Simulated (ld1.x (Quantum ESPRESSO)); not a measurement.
# Dy: generating and testing a TM potential

Aim: build the potential from the settings below, then test how well it stands in for the atom: other configurations, scattering, ghost states and the plane-wave cutoff that it needs.

The numbers are computed with ld1.x (Quantum ESPRESSO) 7.5 (PBEsol, scalar-relativistic, spin-unpolarised reference atom).

## Step 1: The design

The settings as typed:

```
element                 : dysprosium (Dy, Z = 66)
type                    : norm-conserving Troullier–Martins (Kleinman–Bylander form)
frozen core             : [Xe]
valence charge          : 12
reference configuration : 4f10 5d0 6s2 6p0
partial waves           : 6s (bound): rc 2.90 bohr; 5d (bound, empty): rc 3.20 bohr; 4f (bound): rc 1.25 bohr; 6p (bound, empty): rc 3.60 bohr
local potential         : the p channel
core correction         : a·sin(br)/r model core, default radius (core density twice the valence density)
```

The nodes and maxima of the atom's own shells, from an earlier all-electron run, set the scale for the radii.

All-electron outer shells of the reference configuration (PBEsol, scalar-relativistic, ld1.x):

```
shell  level (eV)  outermost node (bohr)  outermost maximum (bohr)
   5s      -48.96                   0.63                      1.16
   5p      -25.38                   0.67                      1.33
   6s       -3.76                   1.57                      3.48
   4f       -3.15                      –                      0.54
   5d       -1.19                   0.76                      2.11
   6p       -1.14                   1.93                      4.76
```

## Step 2: The generation run

Dy.in

```
 &input
   title='Dy', zed=66., rel=1, dft='PBESOL', iswitch=3,
   config='[Xe] 4f10 5d0 6s2 6p0',
   nld=4, rlderiv=3.90, eminld=-2.0, emaxld=5.0, deld=0.02
 /
 &inputp
   pseudotype=2, tm=.true., lloc=1,
   nlcc=.true.,
   file_pseudopw='Dy.UPF', file_wfcaegen='ae.wfc', file_wfcncgen='nc.wfc', file_beta='beta', file_chi='chi'
 /
4
6S  1  0   2.00   0.00  2.90  2.90  0.0
5D  3  2   0.00   0.00  3.20  3.20  0.0
4F  4  3  10.00   0.00  1.25  1.25  0.0
6P  2  1   0.00   0.00  3.60  3.60  0.0
 &test
   configts(1)='4f10 5d0 6s2 6p0'
 /
```

Command:

```sh
ld1.x < Dy.in > Dy.out
```

What the program wrote to Dy.out (without the banner and most projector matrices):

```text
     Program LD1 v.7.5
     --------------------------- All-electron run ----------------------------

     Dy
     scalar relativistic calculation

     atomic number is 66.00
     dft =PBESOL   lsd =0 sic =0 latt =0  beta=0.20 tr2=1.0E-14
     Exchange-correlation= PBESOL
                           (   1   4  10   8   0   0   0)
     mesh =1265 r(mesh) = 100.51885 a.u. xmin = -7.00 dx = 0.01250
     1 Ry =  13.60569312 eV, c = 137.03599908

     n l     nl                  e(Ry)          e(Ha)          e(eV)
     1 0     1S 1( 2.00)     -3942.5433     -1971.2716    -53641.0340
     2 0     2S 1( 2.00)      -656.5466      -328.2733     -8932.7717
     2 1     2P 1( 6.00)      -582.5863      -291.2931     -7926.4900
     3 0     3S 1( 2.00)      -146.1239       -73.0620     -1988.1171
     3 1     3P 1( 6.00)      -123.4238       -61.7119     -1679.2666
     4 0     4S 1( 2.00)       -28.8819       -14.4409      -392.9581
     4 1     4P 1( 6.00)       -21.4089       -10.7045      -291.2835
     3 2     3D 1(10.00)       -94.2315       -47.1158     -1282.0850
     5 0     5S 1( 2.00)        -3.5984        -1.7992       -48.9582
     5 1     5P 1( 6.00)        -1.8651        -0.9326       -25.3764
     4 2     4D 1(10.00)       -11.2374        -5.6187      -152.8924
     4 3     4F 1(10.00)        -0.2317        -0.1158        -3.1518
     5 2     5D 1( 0.00)        -0.0874        -0.0437        -1.1885
     6 0     6S 1( 2.00)        -0.2766        -0.1383        -3.7639
     6 1     6P 1( 0.00)        -0.0838        -0.0419        -1.1406

     final scf error:  8.7E-15 reached in  29 iterations

     Etot =  -24306.486801 Ry,  -12153.243401 Ha, -330706.600317 eV

     Ekin =   26224.062674 Ry,   13112.031337 Ha,  356796.549179 eV
     Encl =  -59494.316871 Ry,  -29747.158436 Ha, -809461.417915 eV
     Eh   =    9481.706575 Ry,    4740.853288 Ha,  129005.189943 eV
     Exc  =    -517.939179 Ry,    -258.969589 Ha,   -7046.921523 eV

     normalization and overlap integrals

     s(1S/1S) =  1.000000  <r> =   0.0211  <r2> =    0.0006  r(max) =   0.0134
     s(2S/2S) =  1.000000  <r> =   0.0898  <r2> =    0.0095  r(max) =   0.0760
     s(2P/2P) =  1.000000  <r> =   0.0795  <r2> =    0.0077  r(max) =   0.0614
     s(3S/3S) =  1.000000  <r> =   0.2346  <r2> =    0.0629  r(max) =   0.2145
     s(3P/3P) =  1.000000  <r> =   0.2335  <r2> =    0.0632  r(max) =   0.2118
     s(4S/4S) =  1.000000  <r> =   0.5300  <r2> =    0.3172  r(max) =   0.4955
     s(4P/4P) =  1.000000  <r> =   0.5618  <r2> =    0.3591  r(max) =   0.5145
     s(3D/3D) =  1.000000  <r> =   0.2121  <r2> =    0.0529  r(max) =   0.1734
     s(5S/5S) =  1.000000  <r> =   1.3009  <r2> =    1.9075  r(max) =   1.1593
     s(5P/5P) =  1.000000  <r> =   1.5468  <r2> =    2.7306  r(max) =   1.3302
     s(4D/4D) =  1.000000  <r> =   0.6099  <r2> =    0.4320  r(max) =   0.5341
     s(4F/4F) =  1.000001  <r> =   0.8816  <r2> =    1.0927  r(max) =   0.5408
     s(5D/5D) =  1.000000  <r> =   3.4808  <r2> =   15.6778  r(max) =   2.1124
     s(6S/6S) =  1.000000  <r> =   4.0953  <r2> =   19.1091  r(max) =   3.4828
     s(6P/6P) =  1.000000  <r> =   5.8782  <r2> =   40.0272  r(max) =   4.7605

     ------------------------ End of All-electron run ------------------------

     --------------------- Generating NC pseudopotential ---------------------

      Generating local pot.: lloc=1, matching radius rcloc =   3.6000

      Computing core charge for nlcc:

       r > 0.79 : true rho core
       r < 0.79 : rho core = a sin(br)/r    a=  41.87  b=   3.25

      Integrated core pseudo-charge :  21.04

      Wfc   6S  rcut= 2.887  Using Troullier-Martins method

      Wfc   5D  rcut= 3.191  Using Troullier-Martins method

      Wfc   4F  rcut= 1.265  Using Troullier-Martins method

     ------------------- End of pseudopotential generation -------------------

     [... the all-electron block is printed once more ...]


     Computing logarithmic derivative in   3.92205
     Computing logarithmic derivative in   3.92205
     Computing the partial wave expansion
     R is outside the sphere for l=    0 j= 0.00
       no projector for channel:   1
     R is outside the sphere for l=    2 j= 0.00
     R is outside the sphere for l=    3 j= 0.00

     ---------------------- Testing the pseudopotential ----------------------

     Dy
     scalar relativistic calculation

     atomic number is 66.00   valence charge is 12.00
     dft =PBESOL   lsd =0 sic =0 latt =0  beta=0.20 tr2=1.0E-14
     mesh =1265 r(mesh) = 100.51885 xmin = -7.00 dx = 0.01250

     n l     nl             e AE (Ry)        e PS (Ry)    De AE-PS (Ry)
     4 3     4F   1(10.00)       -0.23166       -0.23165       -0.00001
     3 2     5D   1( 0.00)       -0.08735       -0.08735       -0.00000
     1 0     6S   1( 2.00)       -0.27664       -0.27664        0.00000
     2 1     6P   1( 0.00)       -0.08383       -0.08383        0.00000

     eps = 1.7E-15  iter =  7

     Etot =  -24306.486801 Ry,  -12153.243401 Ha, -330706.600317 eV
     Etotps =  -158.350430 Ry,     -79.175215 Ha,   -2154.467356 eV

     Ekin =     304.204911 Ry,     152.102456 Ha,    4138.918669 eV
     Encl =    -205.630255 Ry,    -102.815128 Ha,   -2797.742147 eV
     Ehrt =     114.570489 Ry,      57.285245 Ha,    1558.810917 eV
     Ecxc =     -72.942234 Ry,     -36.471117 Ha,    -992.429647 eV
     (Ecc =     -42.998623 Ry,     -21.499312 Ha,    -585.026075 eV)
     Epseu=    -298.553342 Ry,    -149.276671 Ha,   -4062.025148 eV

     ---------------------- End of pseudopotential test ----------------------
```

Wall time 2.1 s (1 thread of Neoverse-V1, shared host). (Generation and the later configuration tests together.)

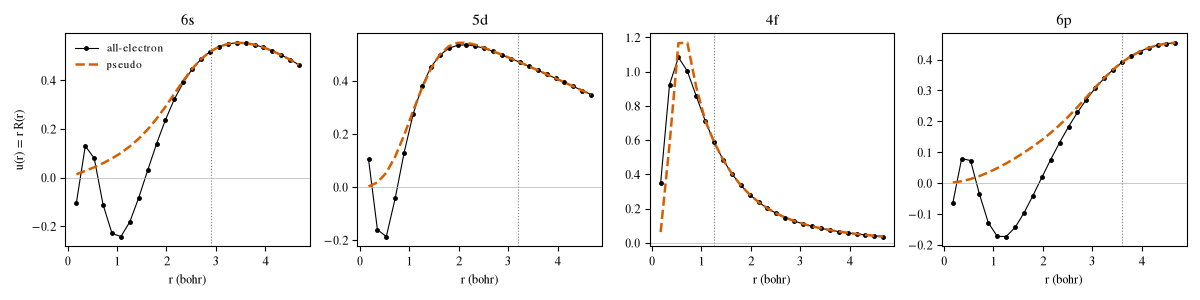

All-electron and pseudo partial waves (6s, 5d, 4f, 6p), with the matching radii dotted. The curves join 26 sampled radii, too few to resolve the innermost nodes.

(Continued in part 2 of 2.)
